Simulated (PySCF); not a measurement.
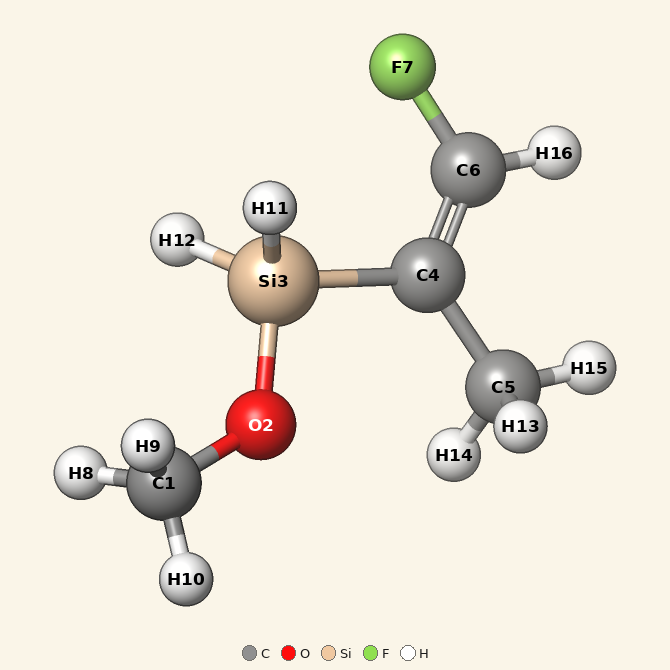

The geometry was computed by an optimisation with GFN2-xTB. No frequency run is at hand to confirm it as a minimum. Electric field gradients from the ground-state density, B3LYP/pcJ-1 (PySCF 2.14.0), non-relativistic apart from any core potentials.

Give the largest field-gradient component, the quadrupole coupling constant and the asymmetry for 17O at O2 (Q = −25.6 mb), 2H at H8 (Q = 2.86 mb), 2H at H9 (Q = 2.86 mb).

```json
{"atom": "O2", "V_zz (a.u.)": "1.712", "e²qQ/h (MHz)": "−10.30", "η": "0.38"}
{"atom": "H8", "V_zz (a.u.)": "0.288", "e²qQ/h (MHz)": "0.193", "η": "0.09"}
{"atom": "H9", "V_zz (a.u.)": "0.288", "e²qQ/h (MHz)": "0.193", "η": "0.09"}
```

The geometry is semi-empirical. Around Si such bond lengths and angles can be off by a tenth of an ångström or more and by several degrees, and values that hang on the shape move with them.

Run time: the B3LYP/pcJ-1 indirect spin-spin coupling run behind this (16 atoms in its input) took 2.1 min (wall time) on one thread (processor not recorded).
